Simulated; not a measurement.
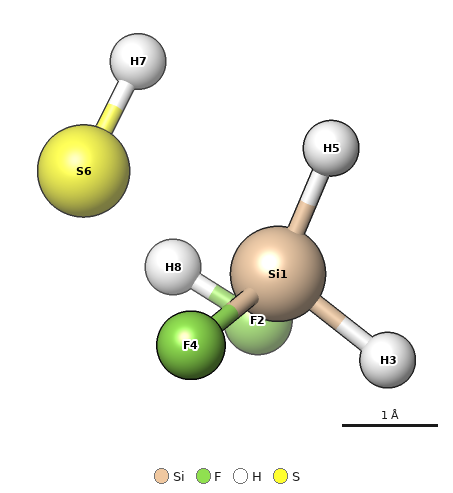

*The structure as given in the input (ball-and-stick view, seen at a tilt; atoms are numbered from 1 in the order of the input).*

Bond lengths as drawn: F–H 1.06 Å, F–Si 1.60 Å, H–S 1.34 Å and H–Si 1.47 Å.

## Molecular dynamics of SiH₄SF₂ (part 1 of 4)

System: SiH₄SF₂.
Method: RHF/def2-SVP.

It belongs to a series of runs on one base structure; here: dynamics from the highest image of the converged band. Figures and captions count atoms from 1; the log counts them from 0 in places.

**Log**
```
Engine: dft, x86_64-unknown-linux-gnu
Functional definition: HF
  exchange = exact_x
  correlation = 0
842 factors; integrals over basis functions are off by at most 4.5e-4 eV
mean field evaluation 1: about -24142.5451 eV, gradient 3.2e1 eV
mean field evaluation 2: about -24142.5720 eV, gradient 3.2e1 eV
mean field evaluation 4: about -24144.7485 eV, gradient 2.4e0 eV
mean field evaluation 8: about -24144.7743 eV, gradient 1.2e-4 eV
mean field -24144.77426575 eV, -887.3040883505 hartree, gradient 2.2e-5 eV, S^2 0.000000; 0 other end points of the search recorded, 0 dependent functions left out
the calculation of the forces begins
reference -24144.77426575 eV, -887.3040883505 hartree; 26, 26 occupied and 58, 58 virtual orbitals, 842 factors
md step     0: t =     0.00 fs  T =   300.0 K  F+E_penalty+E_count = -24144.77426575 eV  E_kin = 0.232668 eV  conserved = -24144.54159775 eV  (33 SCF iters)
these checks for a lower state are left out or cut short: starts, cluster_reference, orbital_swaps, neighbouring_geometries, increment
842 factors; integrals over basis functions are off by at most 4.5e-4 eV
mean field evaluation 16: about -24144.7707 eV, gradient 2.1e-3 eV
mean field -24144.77070417 eV, -887.3039574650 hartree, gradient 2.1e-5 eV, S^2 0.000000; 0 other end points of the search recorded, 0 dependent functions left out
the calculation of the forces begins
reference -24144.77070417 eV, -887.3039574650 hartree; 26, 26 occupied and 58, 58 virtual orbitals, 842 factors
md step     1: t =     0.50 fs  T =   295.5 K  F+E_penalty+E_count = -24144.77070417 eV  E_kin = 0.229159 eV  conserved = -24144.54154495 eV  (36 SCF iters)
[... from here on the SCF iterations and repeated set-up lines of each step are left out, up to the last step ...]
md step     2: t =     1.00 fs  T =   283.8 K  F+E_penalty+E_count = -24144.76151630 eV  E_kin = 0.220086 eV  conserved = -24144.54143032 eV  (36 SCF iters)
md step     3: t =     1.50 fs  T =   267.2 K  F+E_penalty+E_count = -24144.74849003 eV  E_kin = 0.207204 eV  conserved = -24144.54128616 eV  (36 SCF iters)
md step     4: t =     2.00 fs  T =   248.5 K  F+E_penalty+E_count = -24144.73390070 eV  E_kin = 0.192756 eV  conserved = -24144.54114456 eV  (37 SCF iters)
md step     5: t =     2.50 fs  T =   230.8 K  F+E_penalty+E_count = -24144.71999978 eV  E_kin = 0.178968 eV  conserved = -24144.54103183 eV  (36 SCF iters)
md step     6: t =     3.00 fs  T =   216.1 K  F+E_penalty+E_count = -24144.70858939 eV  E_kin = 0.167624 eV  conserved = -24144.54096575 eV  (36 SCF iters)
md step     7: t =     3.50 fs  T =   206.0 K  F+E_penalty+E_count = -24144.70072758 eV  E_kin = 0.159772 eV  conserved = -24144.54095564 eV  (36 SCF iters)
md step     8: t =     4.00 fs  T =   200.6 K  F+E_penalty+E_count = -24144.69657716 eV  E_kin = 0.155575 eV  conserved = -24144.54100171 eV  (24 SCF iters)
md step     9: t =     4.50 fs  T =   199.0 K  F+E_penalty+E_count = -24144.69540571 eV  E_kin = 0.154311 eV  conserved = -24144.54109471 eV  (24 SCF iters)
md step    10: t =     5.00 fs  T =   199.2 K  F+E_penalty+E_count = -24144.69574212 eV  E_kin = 0.154526 eV  conserved = -24144.54121563 eV  (23 SCF iters)
md step    11: t =     5.50 fs  T =   199.0 K  F+E_penalty+E_count = -24144.69569204 eV  E_kin = 0.154356 eV  conserved = -24144.54133601 eV  (23 SCF iters)
md step    12: t =     6.00 fs  T =   196.0 K  F+E_penalty+E_count = -24144.69339528 eV  E_kin = 0.151973 eV  conserved = -24144.54142222 eV  (23 SCF iters)
md step    13: t =     6.50 fs  T =   188.4 K  F+E_penalty+E_count = -24144.68755892 eV  E_kin = 0.146116 eV  conserved = -24144.54144248 eV  (23 SCF iters)
md step    14: t =     7.00 fs  T =   176.1 K  F+E_penalty+E_count = -24144.67793980 eV  E_kin = 0.136560 eV  conserved = -24144.54138002 eV  (23 SCF iters)
md step    15: t =     7.50 fs  T =   160.3 K  F+E_penalty+E_count = -24144.66558696 eV  E_kin = 0.124343 eV  conserved = -24144.54124410 eV  (23 SCF iters)
md step    16: t =     8.00 fs  T =   143.9 K  F+E_penalty+E_count = -24144.65267345 eV  E_kin = 0.111599 eV  conserved = -24144.54107461 eV  (23 SCF iters)
md step    17: t =     8.50 fs  T =   130.1 K  F+E_penalty+E_count = -24144.64186839 eV  E_kin = 0.100938 eV  conserved = -24144.54093029 eV  (23 SCF iters)
md step    18: t =     9.00 fs  T =   121.9 K  F+E_penalty+E_count = -24144.63543070 eV  E_kin = 0.094567 eV  conserved = -24144.54086414 eV  (22 SCF iters)
md step    19: t =     9.50 fs  T =   120.6 K  F+E_penalty+E_count = -24144.63440001 eV  E_kin = 0.093502 eV  conserved = -24144.54089772 eV  (23 SCF iters)
md step    20: t =    10.00 fs  T =   125.4 K  F+E_penalty+E_count = -24144.63826558 eV  E_kin = 0.097254 eV  conserved = -24144.54101150 eV  (23 SCF iters)
md step    21: t =    10.50 fs  T =   134.2 K  F+E_penalty+E_count = -24144.64525660 eV  E_kin = 0.104099 eV  conserved = -24144.54115753 eV  (23 SCF iters)
md step    22: t =    11.00 fs  T =   144.1 K  F+E_penalty+E_count = -24144.65306964 eV  E_kin = 0.111785 eV  conserved = -24144.54128435 eV  (23 SCF iters)
md step    23: t =    11.50 fs  T =   152.5 K  F+E_penalty+E_count = -24144.65966269 eV  E_kin = 0.118305 eV  conserved = -24144.54135816 eV  (23 SCF iters)
md step    24: t =    12.00 fs  T =   157.9 K  F+E_penalty+E_count = -24144.66379567 eV  E_kin = 0.122426 eV  conserved = -24144.54136976 eV  (29 SCF iters)
md step    25: t =    12.50 fs  T =   159.7 K  F+E_penalty+E_count = -24144.66519743 eV  E_kin = 0.123867 eV  conserved = -24144.54133009 eV  (23 SCF iters)
md step    26: t =    13.00 fs  T =   158.8 K  F+E_penalty+E_count = -24144.66442074 eV  E_kin = 0.123161 eV  conserved = -24144.54125953 eV  (22 SCF iters)
md step    27: t =    13.50 fs  T =   156.5 K  F+E_penalty+E_count = -24144.66253146 eV  E_kin = 0.121351 eV  conserved = -24144.54118008 eV  (23 SCF iters)
md step    28: t =    14.00 fs  T =   154.3 K  F+E_penalty+E_count = -24144.66076011 eV  E_kin = 0.119649 eV  conserved = -24144.54111069 eV  (23 SCF iters)
md step    29: t =    14.50 fs  T =   153.6 K  F+E_penalty+E_count = -24144.66019450 eV  E_kin = 0.119129 eV  conserved = -24144.54106548 eV  (23 SCF iters)
md step    30: t =    15.00 fs  T =   155.4 K  F+E_penalty+E_count = -24144.66154634 eV  E_kin = 0.120493 eV  conserved = -24144.54105346 eV  (23 SCF iters)
md step    31: t =    15.50 fs  T =   159.8 K  F+E_penalty+E_count = -24144.66500225 eV  E_kin = 0.123924 eV  conserved = -24144.54107812 eV  (23 SCF iters)
md step    32: t =    16.00 fs  T =   166.4 K  F+E_penalty+E_count = -24144.67016803 eV  E_kin = 0.129031 eV  conserved = -24144.54113689 eV  (23 SCF iters)
md step    33: t =    16.50 fs  T =   173.9 K  F+E_penalty+E_count = -24144.67611948 eV  E_kin = 0.134900 eV  conserved = -24144.54121916 eV  (22 SCF iters)
md step    34: t =    17.00 fs  T =   180.9 K  F+E_penalty+E_count = -24144.68157886 eV  E_kin = 0.140273 eV  conserved = -24144.54130630 eV  (23 SCF iters)
md step    35: t =    17.50 fs  T =   185.5 K  F+E_penalty+E_count = -24144.68521808 eV  E_kin = 0.143845 eV  conserved = -24144.54137304 eV  (23 SCF iters)
md step    36: t =    18.00 fs  T =   186.5 K  F+E_penalty+E_count = -24144.68605619 eV  E_kin = 0.144663 eV  conserved = -24144.54139362 eV  (22 SCF iters)
md step    37: t =    18.50 fs  T =   183.7 K  F+E_penalty+E_count = -24144.68385492 eV  E_kin = 0.142504 eV  conserved = -24144.54135117 eV  (22 SCF iters)
md step    38: t =    19.00 fs  T =   178.1 K  F+E_penalty+E_count = -24144.67935959 eV  E_kin = 0.138110 eV  conserved = -24144.54124946 eV  (34 SCF iters)
md step    39: t =    19.50 fs  T =   171.6 K  F+E_penalty+E_count = -24144.67421589 eV  E_kin = 0.133097 eV  conserved = -24144.54111917 eV  (35 SCF iters)
md step    40: t =    20.00 fs  T =   166.9 K  F+E_penalty+E_count = -24144.67048279 eV  E_kin = 0.129472 eV  conserved = -24144.54101040 eV  (34 SCF iters)
md step    41: t =    20.50 fs  T =   166.2 K  F+E_penalty+E_count = -24144.66986049 eV  E_kin = 0.128889 eV  conserved = -24144.54097149 eV  (34 SCF iters)
md step    42: t =    21.00 fs  T =   170.1 K  F+E_penalty+E_count = -24144.67295951 eV  E_kin = 0.131937 eV  conserved = -24144.54102285 eV  (35 SCF iters)
md step    43: t =    21.50 fs  T =   177.7 K  F+E_penalty+E_count = -24144.67899524 eV  E_kin = 0.137851 eV  conserved = -24144.54114393 eV  (34 SCF iters)
md step    44: t =    22.00 fs  T =   186.7 K  F+E_penalty+E_count = -24144.68609871 eV  E_kin = 0.144816 eV  conserved = -24144.54128311 eV  (34 SCF iters)
md step    45: t =    22.50 fs  T =   194.3 K  F+E_penalty+E_count = -24144.69209505 eV  E_kin = 0.150710 eV  conserved = -24144.54138504 eV  (34 SCF iters)
md step    46: t =    23.00 fs  T =   198.5 K  F+E_penalty+E_count = -24144.69535069 eV  E_kin = 0.153935 eV  conserved = -24144.54141584 eV  (34 SCF iters)
md step    47: t =    23.50 fs  T =   198.5 K  F+E_penalty+E_count = -24144.69530421 eV  E_kin = 0.153930 eV  conserved = -24144.54137425 eV  (35 SCF iters)
md step    48: t =    24.00 fs  T =   195.0 K  F+E_penalty+E_count = -24144.69251437 eV  E_kin = 0.151231 eV  conserved = -24144.54128354 eV  (34 SCF iters)
md step    49: t =    24.50 fs  T =   189.7 K  F+E_penalty+E_count = -24144.68832180 eV  E_kin = 0.147145 eV  conserved = -24144.54117699 eV  (35 SCF iters)
md step    50: t =    25.00 fs  T =   184.7 K  F+E_penalty+E_count = -24144.68434836 eV  E_kin = 0.143265 eV  conserved = -24144.54108323 eV  (36 SCF iters)
md step    51: t =    25.50 fs  T =   181.8 K  F+E_penalty+E_count = -24144.68204857 eV  E_kin = 0.141029 eV  conserved = -24144.54102003 eV  (36 SCF iters)
md step    52: t =    26.00 fs  T =   182.4 K  F+E_penalty+E_count = -24144.68241906 eV  E_kin = 0.141425 eV  conserved = -24144.54099453 eV  (36 SCF iters)
md step    53: t =    26.50 fs  T =   186.8 K  F+E_penalty+E_count = -24144.68587040 eV  E_kin = 0.144863 eV  conserved = -24144.54100691 eV  (36 SCF iters)
md step    54: t =    27.00 fs  T =   194.9 K  F+E_penalty+E_count = -24144.69221207 eV  E_kin = 0.151159 eV  conserved = -24144.54105350 eV  (35 SCF iters)
md step    55: t =    27.50 fs  T =   205.8 K  F+E_penalty+E_count = -24144.70070480 eV  E_kin = 0.159576 eV  conserved = -24144.54112901 eV  (36 SCF iters)
md step    56: t =    28.00 fs  T =   217.8 K  F+E_penalty+E_count = -24144.71015818 eV  E_kin = 0.168935 eV  conserved = -24144.54122320 eV  (35 SCF iters)
md step    57: t =    28.50 fs  T =   229.2 K  F+E_penalty+E_count = -24144.71909554 eV  E_kin = 0.177774 eV  conserved = -24144.54132133 eV  (36 SCF iters)
md step    58: t =    29.00 fs  T =   238.0 K  F+E_penalty+E_count = -24144.72600210 eV  E_kin = 0.184600 eV  conserved = -24144.54140205 eV  (34 SCF iters)
md step    59: t =    29.50 fs  T =   242.7 K  F+E_penalty+E_count = -24144.72966748 eV  E_kin = 0.188227 eV  conserved = -24144.54144048 eV  (34 SCF iters)
md step    60: t =    30.00 fs  T =   242.6 K  F+E_penalty+E_count = -24144.72957388 eV  E_kin = 0.188159 eV  conserved = -24144.54141492 eV  (34 SCF iters)
md step    61: t =    30.50 fs  T =   238.4 K  F+E_penalty+E_count = -24144.72621722 eV  E_kin = 0.184899 eV  conserved = -24144.54131838 eV  (34 SCF iters)
md step    62: t =    31.00 fs  T =   232.1 K  F+E_penalty+E_count = -24144.72119311 eV  E_kin = 0.180025 eV  conserved = -24144.54116800 eV  (35 SCF iters)
md step    63: t =    31.50 fs  T =   226.8 K  F+E_penalty+E_count = -24144.71690841 eV  E_kin = 0.175902 eV  conserved = -24144.54100648 eV  (35 SCF iters)
md step    64: t =    32.00 fs  T =   225.7 K  F+E_penalty+E_count = -24144.71591123 eV  E_kin = 0.175022 eV  conserved = -24144.54088897 eV  (35 SCF iters)
md step    65: t =    32.50 fs  T =   231.0 K  F+E_penalty+E_count = -24144.72004107 eV  E_kin = 0.179181 eV  conserved = -24144.54085997 eV  (35 SCF iters)
md step    66: t =    33.00 fs  T =   243.5 K  F+E_penalty+E_count = -24144.72974736 eV  E_kin = 0.188815 eV  conserved = -24144.54093258 eV  (34 SCF iters)
md step    67: t =    33.50 fs  T =   261.5 K  F+E_penalty+E_count = -24144.74388828 eV  E_kin = 0.202806 eV  conserved = -24144.54108224 eV  (35 SCF iters)
md step    68: t =    34.00 fs  T =   282.2 K  F+E_penalty+E_count = -24144.76010460 eV  E_kin = 0.218846 eV  conserved = -24144.54125813 eV  (35 SCF iters)
md step    69: t =    34.50 fs  T =   302.0 K  F+E_penalty+E_count = -24144.77560565 eV  E_kin = 0.234203 eV  conserved = -24144.54140311 eV  (34 SCF iters)
md step    70: t =    35.00 fs  T =   317.9 K  F+E_penalty+E_count = -24144.78806209 eV  E_kin = 0.246589 eV  conserved = -24144.54147357 eV  (35 SCF iters)
md step    71: t =    35.50 fs  T =   328.6 K  F+E_penalty+E_count = -24144.79630315 eV  E_kin = 0.254853 eV  conserved = -24144.54145035 eV  (34 SCF iters)
md step    72: t =    36.00 fs  T =   334.3 K  F+E_penalty+E_count = -24144.80063047 eV  E_kin = 0.259288 eV  conserved = -24144.54134251 eV  (34 SCF iters)
md step    73: t =    36.50 fs  T =   337.2 K  F+E_penalty+E_count = -24144.80269638 eV  E_kin = 0.261516 eV  conserved = -24144.54118034 eV  (34 SCF iters)
md step    74: t =    37.00 fs  T =   340.4 K  F+E_penalty+E_count = -24144.80503114 eV  E_kin = 0.264025 eV  conserved = -24144.54100609 eV  (35 SCF iters)
md step    75: t =    37.50 fs  T =   347.5 K  F+E_penalty+E_count = -24144.81037234 eV  E_kin = 0.269509 eV  conserved = -24144.54086330 eV  (35 SCF iters)
md step    76: t =    38.00 fs  T =   361.3 K  F+E_penalty+E_count = -24144.82097108 eV  E_kin = 0.280184 eV  conserved = -24144.54078700 eV  (35 SCF iters)
md step    77: t =    38.50 fs  T =   383.2 K  F+E_penalty+E_count = -24144.83802953 eV  E_kin = 0.297233 eV  conserved = -24144.54079703 eV  (35 SCF iters)
md step    78: t =    39.00 fs  T =   413.2 K  F+E_penalty+E_count = -24144.86138680 eV  E_kin = 0.320494 eV  conserved = -24144.54089315 eV  (35 SCF iters)
md step    79: t =    39.50 fs  T =   449.3 K  F+E_penalty+E_count = -24144.88953239 eV  E_kin = 0.348479 eV  conserved = -24144.54105293 eV  (34 SCF iters)
md step    80: t =    40.00 fs  T =   488.3 K  F+E_penalty+E_count = -24144.91997524 eV  E_kin = 0.378741 eV  conserved = -24144.54123440 eV  (34 SCF iters)
md step    81: t =    40.50 fs  T =   526.8 K  F+E_penalty+E_count = -24144.94991561 eV  E_kin = 0.408530 eV  conserved = -24144.54138581 eV  (34 SCF iters)
md step    82: t =    41.00 fs  T =   561.7 K  F+E_penalty+E_count = -24144.97705812 eV  E_kin = 0.435596 eV  conserved = -24144.54146208 eV  (34 SCF iters)
md step    83: t =    41.50 fs  T =   591.7 K  F+E_penalty+E_count = -24145.00030562 eV  E_kin = 0.458864 eV  conserved = -24144.54144187 eV  (34 SCF iters)
md step    84: t =    42.00 fs  T =   617.3 K  F+E_penalty+E_count = -24145.02006778 eV  E_kin = 0.478729 eV  conserved = -24144.54133829 eV  (34 SCF iters)
md step    85: t =    42.50 fs  T =   640.6 K  F+E_penalty+E_count = -24145.03804343 eV  E_kin = 0.496851 eV  conserved = -24144.54119232 eV  (34 SCF iters)
md step    86: t =    43.00 fs  T =   664.7 K  F+E_penalty+E_count = -24145.05657258 eV  E_kin = 0.515517 eV  conserved = -24144.54105593 eV  (34 SCF iters)
md step    87: t =    43.50 fs  T =   692.2 K  F+E_penalty+E_count = -24145.07782839 eV  E_kin = 0.536857 eV  conserved = -24144.54097186 eV  (34 SCF iters)
md step    88: t =    44.00 fs  T =   724.9 K  F+E_penalty+E_count = -24145.10315409 eV  E_kin = 0.562193 eV  conserved = -24144.54096115 eV  (34 SCF iters)
md step    89: t =    44.50 fs  T =   763.0 K  F+E_penalty+E_count = -24145.13274492 eV  E_kin = 0.591727 eV  conserved = -24144.54101808 eV  (34 SCF iters)
md step    90: t =    45.00 fs  T =   805.4 K  F+E_penalty+E_count = -24145.16573923 eV  E_kin = 0.624624 eV  conserved = -24144.54111568 eV  (34 SCF iters)
md step    91: t =    45.50 fs  T =   850.2 K  F+E_penalty+E_count = -24145.20063376 eV  E_kin = 0.659416 eV  conserved = -24144.54121742 eV  (34 SCF iters)
md step    92: t =    46.00 fs  T =   895.5 K  F+E_penalty+E_count = -24145.23582640 eV  E_kin = 0.694531 eV  conserved = -24144.54129557 eV  (34 SCF iters)
md step    93: t =    46.50 fs  T =   939.6 K  F+E_penalty+E_count = -24145.27004522 eV  E_kin = 0.728706 eV  conserved = -24144.54133909 eV  (34 SCF iters)
md step    94: t =    47.00 fs  T =   981.5 K  F+E_penalty+E_count = -24145.30253461 eV  E_kin = 0.761184 eV  conserved = -24144.54135109 eV  (34 SCF iters)
md step    95: t =    47.50 fs  T =  1020.8 K  F+E_penalty+E_count = -24145.33303299 eV  E_kin = 0.791694 eV  conserved = -24144.54133867 eV  (34 SCF iters)
md step    96: t =    48.00 fs  T =  1057.8 K  F+E_penalty+E_count = -24145.36169002 eV  E_kin = 0.820387 eV  conserved = -24144.54130274 eV  (35 SCF iters)
md step    97: t =    48.50 fs  T =  1093.2 K  F+E_penalty+E_count = -24145.38905718 eV  E_kin = 0.847816 eV  conserved = -24144.54124074 eV  (35 SCF iters)
md step    98: t =    49.00 fs  T =  1128.2 K  F+E_penalty+E_count = -24145.41612855 eV  E_kin = 0.874974 eV  conserved = -24144.54115476 eV  (34 SCF iters)
md step    99: t =    49.50 fs  T =  1164.6 K  F+E_penalty+E_count = -24145.44427101 eV  E_kin = 0.903204 eV  conserved = -24144.54106750 eV  (34 SCF iters)
md step   100: t =    50.00 fs  T =  1204.1 K  F+E_penalty+E_count = -24145.47484484 eV  E_kin = 0.933824 eV  conserved = -24144.54102133 eV  (34 SCF iters)
md step   101: t =    50.50 fs  T =  1247.5 K  F+E_penalty+E_count = -24145.50854260 eV  E_kin = 0.967487 eV  conserved = -24144.54105604 eV  (35 SCF iters)
md step   102: t =    51.00 fs  T =  1294.1 K  F+E_penalty+E_count = -24145.54479331 eV  E_kin = 1.003616 eV  conserved = -24144.54117748 eV  (34 SCF iters)
md step   103: t =    51.50 fs  T =  1341.4 K  F+E_penalty+E_count = -24145.58169326 eV  E_kin = 1.040348 eV  conserved = -24144.54134567 eV  (34 SCF iters)
md step   104: t =    52.00 fs  T =  1386.3 K  F+E_penalty+E_count = -24145.61663268 eV  E_kin = 1.075138 eV  conserved = -24144.54149507 eV  (34 SCF iters)
md step   105: t =    52.50 fs  T =  1425.7 K  F+E_penalty+E_count = -24145.64731526 eV  E_kin = 1.105746 eV  conserved = -24144.54156913 eV  (34 SCF iters)
md step   106: t =    53.00 fs  T =  1458.4 K  F+E_penalty+E_count = -24145.67264256 eV  E_kin = 1.131098 eV  conserved = -24144.54154442 eV  (35 SCF iters)
md step   107: t =    53.50 fs  T =  1484.9 K  F+E_penalty+E_count = -24145.69308455 eV  E_kin = 1.151650 eV  conserved = -24144.54143420 eV  (34 SCF iters)
md step   108: t =    54.00 fs  T =  1507.5 K  F+E_penalty+E_count = -24145.71046161 eV  E_kin = 1.169181 eV  conserved = -24144.54128024 eV  (34 SCF iters)
md step   109: t =    54.50 fs  T =  1529.4 K  F+E_penalty+E_count = -24145.72726985 eV  E_kin = 1.186131 eV  conserved = -24144.54113928 eV  (34 SCF iters)
md step   110: t =    55.00 fs  T =  1553.4 K  F+E_penalty+E_count = -24145.74578138 eV  E_kin = 1.204717 eV  conserved = -24144.54106425 eV  (34 SCF iters)
md step   111: t =    55.50 fs  T =  1581.0 K  F+E_penalty+E_count = -24145.76722712 eV  E_kin = 1.226145 eV  conserved = -24144.54108162 eV  (35 SCF iters)
md step   112: t =    56.00 fs  T =  1612.0 K  F+E_penalty+E_count = -24145.79140770 eV  E_kin = 1.250232 eV  conserved = -24144.54117532 eV  (35 SCF iters)
md step   113: t =    56.50 fs  T =  1644.8 K  F+E_penalty+E_count = -24145.81694994 eV  E_kin = 1.275655 eV  conserved = -24144.54129447 eV  (34 SCF iters)
```

Timing: the run behind this (8 atoms in its input) needed 2.4 min on one thread of Intel Xeon 6975P-C (Granite Rapids), with a peak memory of 0.16 GiB. Launch command: `dft run input.yaml --threads 1 --pin off --max-ram 2048MiB --backend cpu --events-out ev --progress --plain --runs-dir out`. The host was shared with other jobs. The program was a development build.
